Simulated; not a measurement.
# Stretching the linear Hf chain, part 2 of 3

Does stretching change the magnetism or the channel count of the linear Hf chain?

DFT PBEsol, plane waves, PAW; relaxation of a chain's period (the session's first sound run).

So far, absolute moment (μB): step 2 (the relaxed wire) 0.151.

## 3. At a set period, period over the relaxed period 0.88, k-mesh 1×1×36

This step: DFT PBEsol, plane waves, PAW; channels and complex bands of a perfect chain.

The period is set to 0.88 times the relaxed one: shorter bonds widen the bands.

The cell differs from the one that the last finished run ended in (c 2.555 → 2.248 Å).

The input, input.yaml:

```yaml
crystal:
  lattice:
    - [7.5, 0.0, 0.0]
    - [0.0, 7.5, 0.0]
    - [0.0, 0.0, 2.2480760746]
  atoms:
    - { symbol: Hf, position: [0.5, 0.5, 0.0], spin: 0.06 }
magnetization:
  spin_polarized: true
kpoints:
  mp_grid: { grid: [1, 1, 36] }
scf:
  occupations: { method: fermi_dirac, width: 0.05 }
hamiltonian:
  xc: pbesol
output:
  transmission:
    e_range: [-2, 2]
    de: 0.035
    kmesh: [1, 1]
    reduced_basis: true
    leads: [[0, 0]]
  stress: true
```

The run is started by

```sh
dft run input.yaml --threads 4 --pin off --max-ram 8192MiB --backend cpu --events-out ev --progress --plain --runs-dir out
```

Numbers of over 12 decimals in the logs are rounded to 6 here.

Log:

```text
[...]
Crystal: 1 atoms, lattice volume = 126.454 Å³
Basis set: ecut = 420 eV, 2463 PW (Γ)
Bands: 18, of which v1, the nominal top of the filled ones, is band 13 counted from 1 (12 counted from 0)
Symmetry: 16 space group operations
[...]
k-points: 19 of 36
[...]
Starting moments: Σ|m| = 0.06 μB on 1 of 1 site
[...]
SCF iter   1: F=—  HF=-15591.880605 eV  |F-HF|=—  |Δ(HF+E_count)|=         —  Δρ=1.83e-2 (↑1.78e-2 ↓1.83e-2)  dr2=2.90e0  dr2_m=1.14e-4  M=0.053 μB ∫|m|=0.053 μB  β_m=0.30  ethr=3.10e-3  ⟨swp⟩=5.8  Hψ=3231  notcnv=0
[...]
SCF iter  17: F=-15592.994348 eV  HF=-15592.994348 eV  |F-HF|=0.00e0  |Δ(HF+E_count)|=  4.26e-10  Δρ=3.26e-8 (↑3.04e-8 ↓3.26e-8)  dr2=1.98e-12  dr2_m=6.89e-13  M=0.568 μB ∫|m|=0.568 μB  ethr=1.00e-12  ⟨swp⟩=3.5  Hψ=2466  notcnv=0
SCF 1 converged in 17 iterations: F = -15592.994348 eV  dr2 = 1.98e-12
[...]
transmission: 6 of 36 steps passed
transmission: 9 of 36 steps passed
[...]
transmission: 36 of 36 steps passed
SCF converged after 17 iterations
Magnetization: 0.5684 μB (13.2842 up, 12.7158 down)
Absolute magnetization: 0.5705 μB (∫|ρ↑−ρ↓|, with the PAW one-centre terms)
[...]
Per-site moments (μB) at R_I (Å): [(0.164007, 0.927331)]
Free energy (F): -15592.994348 eV
[...]
Internal energy: -15592.977531 eV  (E = F + TS)
E sigma→0 (E₀):  -15592.985939 eV
Entropy (-TS):   -0.016818 eV (-16.818 meV/atom)
Fermi energy:    0.600163 eV
[...]
--- Stress (GPa, compression-positive) ---
       -0.413911       0.000000       0.000000
        0.000000      -0.413911       0.000000
        0.000000       0.000000      11.663858
  P = ⅓ Tr σ = 3.6120 GPa (36.120 kbar)
--- Band table (eV; the first three rows and the last of 38) ---
  k-point 0 ↑: bands = [... 9 lower, -11.2400, -10.9939, -3.0072, -1.4501, 0.2443, 0.3505, 1.8222, 1.8222, ... 1 higher]
  k-point 1 ↑: bands = [... 9 lower, -11.2412, -11.0034, -2.9315, -1.3847, 0.2637, 0.3696, 1.8279, 1.8279, ... 1 higher]
  k-point 2 ↑: bands = [... 9 lower, -11.2449, -11.0304, -2.7249, -1.1740, 0.3219, 0.4270, 1.8428, 1.8428, ... 1 higher]
  k-point 18 ↓: bands = [... 9 lower, -11.0650, -11.0650, -1.7304, -1.7304, 4.1415, 4.4552, 4.4691, 6.3759, ... 1 higher]
--- Transmission ---
  basis      : 497 plane waves across, 3 finite elements along
  points     : 1, standing for a mesh of 1 x 1
  filling    : by the input's occupations and mesh, since the crystals that have channels conduct as metals do. If one of these is a semiconductor, that mesh has misplaced its level
  energies   : 115 from -2.000000 to 1.990000 eV about the Fermi level, 0.035000 eV apart; the leads are filled to 0.000000 eV, and channels, transmission and decay are at -0.005000 eV
  crystal 0  : Hf1, at the sites [0, 0], period 2.2481 Å: whole cells are its period
    offset         : up to 0.0000 Å between an atom of the period and one for which it stands
    filled         : 4.2 meV over the level at which it is neutral
    channels       : 6.000000e0 up, 4.000000e0 down
    conductance    : 6.9785e14 S/m² at 300 K; may be off by some 0.0 % by where its bands' edges are placed, 0.2 % from the distance to neutral
```

Run time: 23 s. Hardware: 4 threads of Arm Neoverse V2, shared host; peak memory 0.5 GiB.

This step gave:

| Quantity | Value |
| --- | --- |
| energy at zero smearing | -15592.9859 eV |
| total moment | 0.5684 μB |
| absolute moment | 0.5705 μB |
| channels at the energy nearest the Fermi level, spin up | 6 |
| channels at the energy nearest the Fermi level, spin down | 4 |
| conductance of the lead as this run defines it | 5.066 G₀ |
| band gap | 0 eV |

Table of open channels of the lead by energy, zero at the Fermi level:

| energy (eV) | spin up | spin down |
| --- | --- | --- |
| -2.0000 | 4 | 3 |
| -1.7550 | 4 | 3 |
| -1.5100 | 4 | 4 |
| -1.2650 | 4 | 4 |
| -0.9850 | 4 | 4 |
| -0.7400 | 4 | 4 |
| -0.4950 | 4 | 4 |
| -0.2500 | 5 | 4 |
| -0.0050 | 6 | 4 |
| 0.2400 | 6 | 6 |
| 0.4850 | 6 | 6 |
| 0.7650 | 6 | 6 |
| 1.0100 | 6 | 6 |
| 1.2550 | 8 | 6 |
| 1.5000 | 4 | 6 |
| 1.7450 | 4 | 4 |

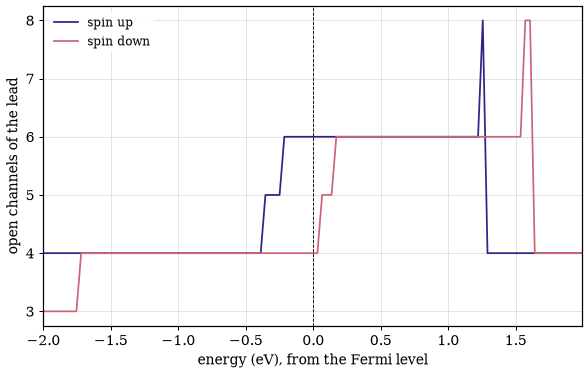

Open channels of the lead, plotted against energy.

Site moment by atom:

| atom | site moment (μB) |
| --- | --- |
| Hf1 | 0.164 |

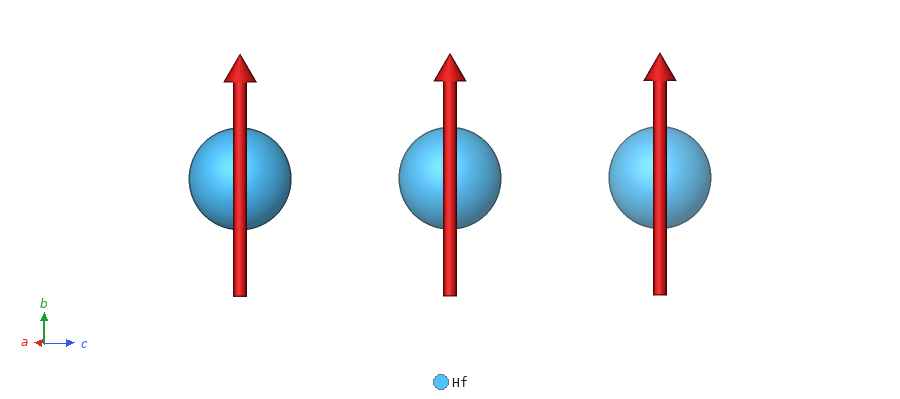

Site moment as arrows, the longest 0.164 μB. Up and down stand for the sign. Arrows give size and sign along the axis of quantisation, drawn up and down the page. 1×1×2 cells are drawn. Some periodic images of atoms are drawn too.

At the computed energy nearest the Fermi level there are 6 spin-up and 4 spin-down channels, and the thermal average gives 5.07 G₀.

## 4. At a set period, period over the relaxed period 0.92, k-mesh 1×1×35

The period is set to 0.92 times the relaxed one: shorter bonds widen the bands.

The cell differs from the one that the last finished run ended in (c 2.248 → 2.350 Å).

Changes to input.yaml since step 3:

```diff
@@ -4,3 +4,3 @@
     - [0.0, 7.5, 0.0]
-    - [0.0, 0.0, 2.2480760746]
+    - [0.0, 0.0, 2.3502613507]
   atoms:
@@ -10,3 +10,3 @@
 kpoints:
-  mp_grid: { grid: [1, 1, 36] }
+  mp_grid: { grid: [1, 1, 35] }
 scf:
```

Log:

```text
[...]
Crystal: 1 atoms, lattice volume = 132.202 Å³
Basis set: ecut = 420 eV, 2583 PW (Γ)
Bands: 18, of which v1, the nominal top of the filled ones, is band 13 counted from 1 (12 counted from 0)
Symmetry: 16 space group operations
[...]
k-points: 18 of 35
[...]
Starting moments: Σ|m| = 0.06 μB on 1 of 1 site
[...]
--- Transmission ---
  basis      : 497 plane waves across, 3 finite elements along
  points     : 1, standing for a mesh of 1 x 1
[...]
crystal 0  : Hf1, at the sites [0, 0], period 2.3503 Å: whole cells are its period
[...]
filled         : 0.4 meV over the level at which it is neutral
    channels       : 6.000000e0 up, 4.000000e0 down
[...]
[key lines of the parts left out:]
SCF converged after 15 iterations
Magnetization: 0.4347 μB (13.2173 up, 12.7827 down)
Free energy (F): -15593.318518 eV
Fermi energy:    0.523794 eV
P = ⅓ Tr σ = 1.9347 GPa (19.347 kbar)
```

The job ended after 24 s (4 threads; peak memory 0.57 GiB; 83 s of CPU time).

At the computed energy nearest the Fermi level there are 6 spin-up and 4 spin-down channels, and the thermal average gives 4.99 G₀.

## 5. At a set period, period over the relaxed period 0.96, k-mesh 1×1×33

The period is set to 0.96 times the relaxed one: shorter bonds widen the bands.

The cell differs from the one that the last finished run ended in (c 2.350 → 2.452 Å).

Changes to input.yaml since step 4:

```diff
@@ -4,3 +4,3 @@
     - [0.0, 7.5, 0.0]
-    - [0.0, 0.0, 2.3502613507]
+    - [0.0, 0.0, 2.4524466268]
   atoms:
@@ -10,3 +10,3 @@
 kpoints:
-  mp_grid: { grid: [1, 1, 35] }
+  mp_grid: { grid: [1, 1, 33] }
 scf:
```

Log:

```text
[...]
Crystal: 1 atoms, lattice volume = 137.950 Å³
Basis set: ecut = 420 eV, 2665 PW (Γ)
Bands: 18, of which v1, the nominal top of the filled ones, is band 13 counted from 1 (12 counted from 0)
Symmetry: 16 space group operations
[...]
k-points: 17 of 33
[...]
Starting moments: Σ|m| = 0.06 μB on 1 of 1 site
[...]
--- Transmission ---
  basis      : 497 plane waves across, 4 finite elements along
  points     : 1, standing for a mesh of 1 x 1
[...]
crystal 0  : Hf1, at the sites [0, 0], period 2.4524 Å: whole cells are its period
[...]
filled         : 8.4 meV under the level at which it is neutral
    channels       : 5.000000e0 up, 4.000000e0 down
[...]
[key lines of the parts left out:]
SCF converged after 17 iterations
Magnetization: 0.4152 μB (13.2076 up, 12.7924 down)
Free energy (F): -15593.486329 eV
Fermi energy:    0.412053 eV
P = ⅓ Tr σ = 0.7077 GPa (7.077 kbar)
```

The job ended after 28 s (4 threads; peak memory 0.55 GiB).

At the computed energy nearest the Fermi level there are 5 spin-up and 4 spin-down channels, and the thermal average gives 4.66 G₀.

For the conductance of the lead as this run defines it, step 3 gave 5.07 G₀; this run, with period over the relaxed period 0.96 and k-mesh 1×1×33, gives 4.66 G₀ (-8 %).

## 6. The chain at a fixed length, period over the relaxed period 1, k-mesh 1×1×32

The period is set to 1.0 times the relaxed one, as the point of reference.

Changes to input.yaml since step 5:

```diff
@@ -4,3 +4,3 @@
     - [0.0, 7.5, 0.0]
-    - [0.0, 0.0, 2.4524466268]
+    - [0.0, 0.0, 2.5546319029]
   atoms:
@@ -10,3 +10,3 @@
 kpoints:
-  mp_grid: { grid: [1, 1, 33] }
+  mp_grid: { grid: [1, 1, 32] }
 scf:
```

Log:

```text
[...]
Crystal: 1 atoms, lattice volume = 143.698 Å³
Basis set: ecut = 420 eV, 2817 PW (Γ)
Bands: 18, of which v1, the nominal top of the filled ones, is band 13 counted from 1 (12 counted from 0)
Symmetry: 16 space group operations
[...]
k-points: 17 of 32
[...]
Starting moments: Σ|m| = 0.06 μB on 1 of 1 site
[...]
--- Transmission ---
  basis      : 497 plane waves across, 4 finite elements along
  points     : 1, standing for a mesh of 1 x 1
[...]
crystal 0  : Hf1, at the sites [0, 0], period 2.5546 Å: whole cells are its period
[...]
filled         : 6.1 meV under the level at which it is neutral
    channels       : 5.000000e0 up, 4.000000e0 down
[...]
[key lines of the parts left out:]
SCF converged after 21 iterations
Magnetization: 0.2344 μB (13.1172 up, 12.8828 down)
Free energy (F): -15593.539735 eV
Fermi energy:    0.317933 eV
P = ⅓ Tr σ = -0.2080 GPa (-2.080 kbar)
```

Wall time 28 s (4 threads); peak memory 0.55 GiB; 100 s of CPU time.

At the computed energy nearest the Fermi level there are 5 spin-up and 4 spin-down channels, and the thermal average gives 4.50 G₀.

Between step 3 and this run (period over the relaxed period 1 and k-mesh 1×1×32) the value for the conductance of the lead as this run defines it moves from 5.07 G₀ to 4.50 G₀ (-11 %).

## 7. At a set period, period over the relaxed period 1.04, k-mesh 1×1×31

The period is set to 1.04 times the relaxed one: longer bonds narrow the bands.

The cell differs from the one that the last finished run ended in (c 2.555 → 2.657 Å).

Changes to input.yaml since step 6:

```diff
@@ -4,3 +4,3 @@
     - [0.0, 7.5, 0.0]
-    - [0.0, 0.0, 2.5546319029]
+    - [0.0, 0.0, 2.656817179]
   atoms:
@@ -10,3 +10,3 @@
 kpoints:
-  mp_grid: { grid: [1, 1, 32] }
+  mp_grid: { grid: [1, 1, 31] }
 scf:
```

Log:

```text
[...]
Crystal: 1 atoms, lattice volume = 149.446 Å³
Basis set: ecut = 420 eV, 3009 PW (Γ)
Bands: 18, of which v1, the nominal top of the filled ones, is band 13 counted from 1 (12 counted from 0)
Symmetry: 16 space group operations
[...]
k-points: 16 of 31
[...]
Starting moments: Σ|m| = 0.06 μB on 1 of 1 site
[...]
--- Transmission ---
  basis      : 497 plane waves across, 4 finite elements along
  points     : 1, standing for a mesh of 1 x 1
[...]
crystal 0  : Hf1, at the sites [0, 0], period 2.6568 Å: whole cells are its period
[...]
filled         : 13.5 meV under the level at which it is neutral
    channels       : 4.000000e0 up, 4.000000e0 down
[...]
[key lines of the parts left out:]
SCF converged after 15 iterations
Magnetization: 0.0000 μB (13.0000 up, 13.0000 down)
Free energy (F): -15593.509837 eV
Fermi energy:    0.222517 eV
P = ⅓ Tr σ = -0.8169 GPa (-8.169 kbar)
```

It took 29 s on 4 threads; peak memory 0.55 GiB.

At the computed energy nearest the Fermi level there are 4 spin-up and 4 spin-down channels, and the thermal average gives 4.23 G₀. The change of length costs 0.031 eV a cell and leaves no moment.

For the conductance of the lead as this run defines it, step 3 gave 5.07 G₀; this run, with period over the relaxed period 1.04 and k-mesh 1×1×31, gives 4.23 G₀ (-17 %).

## 8. The chain at a fixed length, period over the relaxed period 1.08, k-mesh 1×1×29

The period is set to 1.08 times the relaxed one: longer bonds narrow the bands.

The cell differs from the one that the last finished run ended in (c 2.657 → 2.759 Å).

Changes to input.yaml since step 7:

```diff
@@ -4,3 +4,3 @@
     - [0.0, 7.5, 0.0]
-    - [0.0, 0.0, 2.656817179]
+    - [0.0, 0.0, 2.7590024551]
   atoms:
@@ -10,3 +10,3 @@
 kpoints:
-  mp_grid: { grid: [1, 1, 31] }
+  mp_grid: { grid: [1, 1, 29] }
 scf:
```

Log:

```text
[...]
Crystal: 1 atoms, lattice volume = 155.194 Å³
Basis set: ecut = 420 eV, 3089 PW (Γ)
Bands: 18, of which v1, the nominal top of the filled ones, is band 13 counted from 1 (12 counted from 0)
Symmetry: 16 space group operations
[...]
k-points: 15 of 29
[...]
Starting moments: Σ|m| = 0.06 μB on 1 of 1 site
[...]
--- Transmission ---
  basis      : 497 plane waves across, 4 finite elements along
  points     : 1, standing for a mesh of 1 x 1
[...]
crystal 0  : Hf1, at the sites [0, 0], period 2.7590 Å: whole cells are its period
[...]
filled         : 21.0 meV under the level at which it is neutral
    channels       : 4.000000e0 up, 4.000000e0 down
[...]
[key lines of the parts left out:]
SCF converged after 17 iterations
Magnetization: -0.0002 μB (12.9999 up, 13.0001 down)
Free energy (F): -15593.415818 eV
Fermi energy:    0.114150 eV
P = ⅓ Tr σ = -1.3223 GPa (-13.223 kbar)
```

Elapsed: 27 s, on 4 threads; peak memory 0.53 GiB; 93 s of CPU time.

At the computed energy nearest the Fermi level there are 4 spin-up and 4 spin-down channels, and the thermal average gives 4.07 G₀. The change of length costs 0.126 eV a cell and leaves no moment.

Between step 3 and this run (period over the relaxed period 1.08 and k-mesh 1×1×29) the value for the conductance of the lead as this run defines it moves from 5.07 G₀ to 4.07 G₀ (-20 %).

## 9. The chain at a fixed length, period over the relaxed period 1.13, k-mesh 1×1×28

The period is set to 1.13 times the relaxed one: longer bonds narrow the bands.

The cell differs from the one that the last finished run ended in (c 2.759 → 2.887 Å).

Changes to input.yaml since step 8:

```diff
@@ -4,3 +4,3 @@
     - [0.0, 7.5, 0.0]
-    - [0.0, 0.0, 2.7590024551]
+    - [0.0, 0.0, 2.8867340503]
   atoms:
@@ -10,3 +10,3 @@
 kpoints:
-  mp_grid: { grid: [1, 1, 29] }
+  mp_grid: { grid: [1, 1, 28] }
 scf:
```

Log:

```text
[...]
Crystal: 1 atoms, lattice volume = 162.379 Å³
Basis set: ecut = 420 eV, 3185 PW (Γ)
Bands: 18, of which v1, the nominal top of the filled ones, is band 13 counted from 1 (12 counted from 0)
Symmetry: 16 space group operations
[...]
k-points: 15 of 28
[...]
Starting moments: Σ|m| = 0.06 μB on 1 of 1 site
[...]
--- Transmission ---
  basis      : 497 plane waves across, 4 finite elements along
  points     : 1, standing for a mesh of 1 x 1
[...]
crystal 0  : Hf1, at the sites [0, 0], period 2.8867 Å: whole cells are its period
[...]
filled         : 27.4 meV under the level at which it is neutral
    channels       : 4.000000e0 up, 4.000000e0 down
[...]
[key lines of the parts left out:]
SCF converged after 12 iterations
Magnetization: 0.0000 μB (13.0000 up, 13.0000 down)
Free energy (F): -15593.242904 eV
Fermi energy:    -0.043264 eV
P = ⅓ Tr σ = -1.6653 GPa (-16.653 kbar)
```

Wall time 16 s (4 threads); peak memory 0.45 GiB.

At the computed energy nearest the Fermi level there are 4 spin-up and 4 spin-down channels, and the thermal average gives 4.02 G₀. The change of length costs 0.298 eV a cell and leaves no moment.

For the conductance of the lead as this run defines it, step 3 gave 5.07 G₀; this run, with period over the relaxed period 1.13 and k-mesh 1×1×28, gives 4.02 G₀ (-21 %).

(Part 2 of 3 ends here.)

[Logs are printed without paths, hosts, clocks, repeated set-up lines and the standing remarks that a program may print on its own settings, such as how far it seeks lower states.]

[Hosts, paths, dates, database ids (printed as entryN), source tags and the programs' standing remarks are cut or masked in the printed files.]
